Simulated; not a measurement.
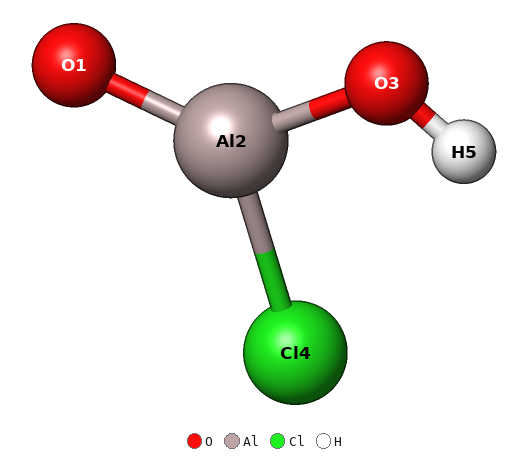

Atoms carry their numbers in the input. State: charge −1, singlet. Computed geometry: PBE0-D4/def2-TZVPD optimisation. No frequency run is at hand to confirm it as a minimum.

List the bonds and their lengths.

| bond | length (Å) |
| --- | --- |
| O1–Al2 | 1.624 |
| Al2–O3 | 1.740 |
| Al2–Cl4 | 2.206 |
| O3–H5 | 0.958 |

Time and hardware: the PBE0-D4/def2-TZVPD run behind this (5 atoms in its input) took 28 s of wall time on 2 threads of Arm Neoverse V2. The host was shared with other jobs. The program was a development build.
